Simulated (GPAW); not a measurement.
# RbMgF₃: crystal density minus free atoms

RbMgF₃, cubic, space group Pm3̄m (No. 221), a = 4.107 Å. The map shows the electron density less that of free, spherical, neutral atoms set at the same places, in a plane through a Mg atom and its nearest F neighbour. It comes from a PBE density from GPAW (a 550 eV cutoff and 5 × 5 × 5 k-points). The geometry is the one relaxed with PBE. Red marks more electrons than in the free atoms, blue fewer; grey discs hide the 0.65 Å about each nucleus in or near the plane.

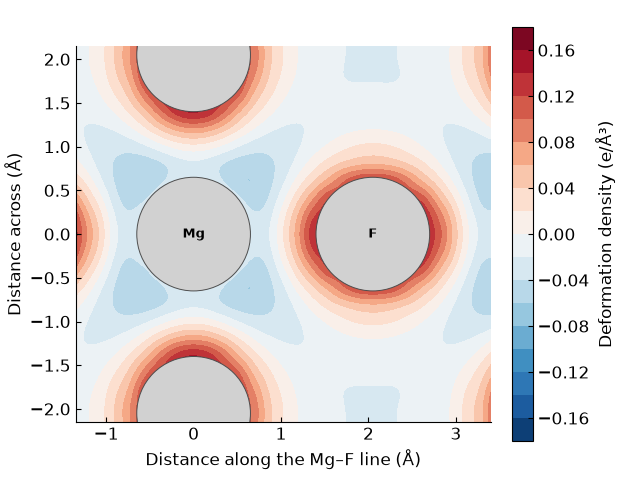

Mg and F are 2.05 Å apart. Halfway between them the deformation density is 0.021 e/Å³. With so little density gathered halfway the bonding is mostly ionic. Summed over the region nearest to each atom, the charges are F −0.19 e, Rb +0.21 e and Mg +0.37 e (positive: electrons lost). The run says nothing on whether this crystal structure is the stable one.

Values given without a source come from calculations.

Cost of the run (GPAW, SCF and density, PBE, RbMgF3, 5 atoms, k-mesh 5×5×5, cutoff 550 eV): 5.9 s of wall time on 4 MPI ranks of Arm Neoverse V2, shared host.
